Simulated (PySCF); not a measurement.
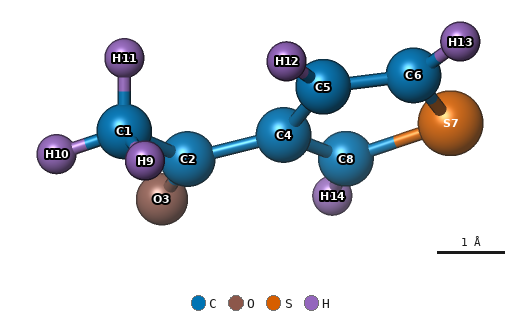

Fig. 1: The structure (ball-and-stick view, seen at an oblique angle; atoms are numbered from 1 in the order of the input). Bond lengths as drawn: C–C 1.37 to 1.51 Å, C–H 1.09 to 1.10 Å, C–O 1.21 Å and C–S 1.70 to 1.72 Å.

## What a change does: NMR shielding calculation on C₆H₆OS

System: C₆H₆OS.
Method of run A: GIAO PBE0/def2-TZVP NMR shielding, non-relativistic, gas phase (PySCF 2.14.0).

The geometry comes from this level: PBE0-D3(BJ)/def2-SVP. Text and figures count atoms from 1; the logs count them from 0 in places.

**Input file, run A**
```
{"job": {"kind": "nmr", "xc": "PBE0", "basis": "def2-TZVP", "pop": true}, "charge": 0, "multiplicity": 1}
C     -2.117276    -0.527140    -0.126675
C     -1.161701     0.617054    -0.354166
O     -1.543807     1.697618    -0.747393
C      0.278220     0.371899    -0.076494
C      0.871960    -0.836420     0.407336
C      2.226706    -0.729121     0.560827
S      2.788261     0.836273     0.118107
C      1.216605     1.361441    -0.275217
H     -1.838741    -1.394407    -0.745710
H     -3.133637    -0.203476    -0.381013
H     -2.086134    -0.853736     0.924769
H      0.318445    -1.748303     0.633671
H      2.927901    -1.485813     0.910233
H      1.014956     2.368866    -0.637265
```

The first line tells a small driver script what to run in PySCF; the rest is the geometry in Å.

Hardware: 1 CPU thread, shared host.

**Output (run A)**
```
coarse grid: 12952 points
cycle   1  E = -705.1619768957  dE =  1.415e+00  |g| = 8.251e-01  |ddm| = 3.235e+00
cycle   2  E = -704.7367124443  dE =  4.253e-01  |g| = 1.673e+00  |ddm| = 7.714e+00
cycle   3  E = -705.2942213285  dE = -5.575e-01  |g| = 1.823e-01  |ddm| = 6.784e+00
cycle   4  E = -705.2997582512  dE = -5.537e-03  |g| = 9.844e-02  |ddm| = 2.009e-01
cycle   5  E = -705.3019304694  dE = -2.172e-03  |g| = 3.623e-02  |ddm| = 1.021e-01
cycle   6  E = -705.3022890420  dE = -3.586e-04  |g| = 6.433e-03  |ddm| = 3.759e-02
cycle   7  E = -705.3022966084  dE = -7.566e-06  |g| = 2.935e-03  |ddm| = 6.243e-03
final grid: 122440 points
cycle   8  E = -705.2903617002  dE = -3.229e-05  |g| = 1.622e-02  |ddm| = 9.004e-02
cycle   9  E = -705.2902348409  dE =  1.269e-04  |g| = 2.948e-02  |ddm| = 4.655e-02
cycle  10  E = -705.2904122801  dE = -1.774e-04  |g| = 3.850e-03  |ddm| = 3.652e-02
cycle  11  E = -705.2904150826  dE = -2.803e-06  |g| = 6.223e-04  |ddm| = 4.409e-03
cycle  12  E = -705.2904151729  dE = -9.037e-08  |g| = 1.691e-04  |ddm| = 5.823e-04
cycle  13  E = -705.2904151791  dE = -6.125e-09  |g| = 6.671e-05  |ddm| = 2.463e-04
cycle  14  E = -705.2904151802  dE = -1.156e-09  |g| = 2.707e-05  |ddm| = 9.837e-05
cycle  15  E = -705.2904151804  dE = -1.819e-10  |g| = 4.470e-06  |ddm| = 2.675e-05
converged SCF energy = -705.2904151804

GIAO shielding tensors (ppm)
atom      isotropic    diamagn.    paramagn.     s11        s22        s33       span
  0 C      157.349     251.429     -94.080    140.197    142.652    189.200     49.003
  1 C       -6.276     242.248    -248.524    -96.528    -23.878    101.578    198.106
  2 O     -280.520     399.253    -679.773   -819.420   -363.510    341.370   1160.790
  3 C       39.359     252.554    -213.195    -31.966     25.697    124.346    156.312
  4 C       54.935     257.481    -202.546    -28.303     39.649    153.459    181.763
  5 C       54.576     255.197    -200.621    -34.609     54.876    143.461    178.070
  6 S      225.139    1055.954    -830.815     90.320    216.857    368.239    277.919
  7 C       46.371     260.005    -213.634    -45.645     31.597    153.162    198.807
  8 H       28.882      30.805      -1.923     25.363     29.473     31.809      6.446
  9 H       29.361      30.029      -0.668     25.912     28.388     33.782      7.870
 10 H       28.887      30.780      -1.893     25.359     29.439     31.862      6.503
 11 H       23.869      32.733      -8.864     21.021     22.475     28.112      7.092
 12 H       24.145      28.860      -4.715     21.253     24.584     26.597      5.344
 13 H       23.007      30.951      -7.944     19.901     22.595     26.526      6.625
```

For run B the input was changed thus:
```diff
-"basis": "def2-TZVP"
+"basis": "def2-SVP"
```

How does run B compare with run A?

The total energy of run B is 298.3 kcal/mol higher, which measures the change of settings and not a stability. The LUMO goes from −1.49 to −1.33 eV. The dipole moment goes from 3.10 to 2.96 D. Of all shieldings, the largest change is that of S7, by +113.2 ppm. The SCF takes 14 iterations against 15. The basis functions go from 290 to 146.

**Output (run B)**
```
coarse grid: 12952 points
cycle   1  E = -704.5904275186  dE =  1.365e+00  |g| = 7.897e-01  |ddm| = 4.339e+00
cycle   2  E = -704.1826853787  dE =  4.077e-01  |g| = 1.609e+00  |ddm| = 4.096e+00
cycle   3  E = -704.7209219704  dE = -5.382e-01  |g| = 1.580e-01  |ddm| = 3.257e+00
cycle   4  E = -704.7252607629  dE = -4.339e-03  |g| = 8.946e-02  |ddm| = 2.785e-01
cycle   5  E = -704.7272397405  dE = -1.979e-03  |g| = 2.988e-02  |ddm| = 1.462e-01
cycle   6  E = -704.7274886953  dE = -2.490e-04  |g| = 5.550e-03  |ddm| = 4.043e-02
cycle   7  E = -704.7274949677  dE = -6.272e-06  |g| = 2.226e-03  |ddm| = 7.725e-03
final grid: 122440 points
cycle   8  E = -704.8149347536  dE =  2.202e-06  |g| = 1.500e-02  |ddm| = 3.870e-02
cycle   9  E = -704.8148077204  dE =  1.270e-04  |g| = 2.841e-02  |ddm| = 4.945e-02
cycle  10  E = -704.8149845243  dE = -1.768e-04  |g| = 3.147e-03  |ddm| = 3.586e-02
cycle  11  E = -704.8149867166  dE = -2.192e-06  |g| = 2.950e-04  |ddm| = 3.431e-03
cycle  12  E = -704.8149867386  dE = -2.202e-08  |g| = 1.036e-04  |ddm| = 5.333e-04
cycle  13  E = -704.8149867411  dE = -2.487e-09  |g| = 3.979e-05  |ddm| = 1.656e-04
cycle  14  E = -704.8149867415  dE = -4.000e-10  |g| = 1.767e-05  |ddm| = 6.998e-05
converged SCF energy = -704.8149867415

GIAO shielding tensors (ppm)
atom      isotropic    diamagn.    paramagn.     s11        s22        s33       span
  0 C      166.497     251.362     -84.865    150.435    153.415    195.641     45.206
  1 C        8.208     249.087    -240.879    -73.449    -13.393    111.464    184.912
  2 O     -264.313     393.161    -657.474   -817.983   -333.791    358.835   1176.818
  3 C       54.770     259.284    -204.514    -12.330     40.864    135.777    148.107
  4 C       69.979     250.998    -181.019     -6.741     54.219    162.458    169.200
  5 C       66.130     256.179    -190.048    -16.596     63.367    151.620    168.217
  6 S      338.370    1055.837    -717.467    222.094    321.790    471.227    249.133
  7 C       57.927     254.940    -197.013    -29.534     44.436    158.878    188.412
  8 H       28.844      30.677      -1.833     25.204     29.320     32.009      6.805
  9 H       29.451      27.730       1.721     25.802     28.074     34.478      8.677
 10 H       28.845      30.612      -1.767     25.193     29.283     32.059      6.866
 11 H       24.130      33.180      -9.050     20.814     23.309     28.268      7.454
 12 H       24.466      30.445      -5.979     21.375     24.910     27.113      5.738
 13 H       23.299      32.497      -9.198     19.706     23.496     26.695      6.990
```

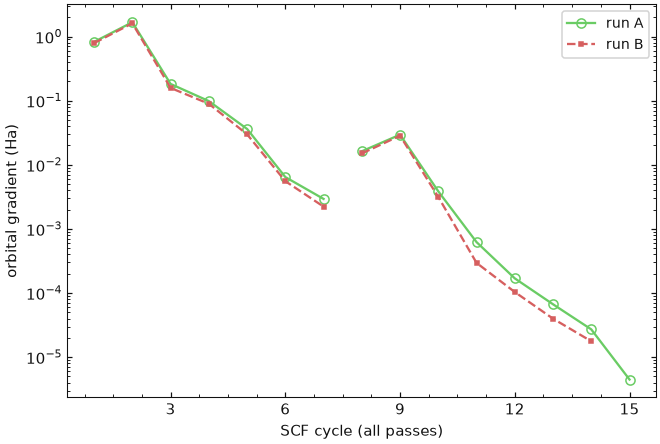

Fig. 2: Convergence of the two runs: orbital gradient against the SCF cycle. A break in a curve parts two SCF passes (coarse and final grid). Run A takes 15 cycles in all, and run B takes 14.

**The two runs side by side**

| quantity | run A | run B |
| --- | --- | --- |
| outcome | converged | converged |
| total energy (hartree) | −705.290415 | −704.814987 |
| HOMO (eV) | −7.20 | −7.19 |
| LUMO (eV) | −1.49 | −1.33 |
| dipole moment (D) | 3.10 | 2.96 |
| shielding of C2 (ppm) | −6.3 | 8.2 |
| shielding of O3 (ppm) | −280.5 | −264.3 |
| shielding of C4 (ppm) | 39.4 | 54.8 |
| shielding of C5 (ppm) | 54.9 | 70.0 |
| shielding of C6 (ppm) | 54.6 | 66.1 |
| shielding of S7 (ppm) | 225.1 | 338.4 |
| shielding of C8 (ppm) | 46.4 | 57.9 |
| SCF iterations | 15 | 14 |
| basis functions | 290 | 146 |
| wall time (shared host) | 46 s | 15 s |
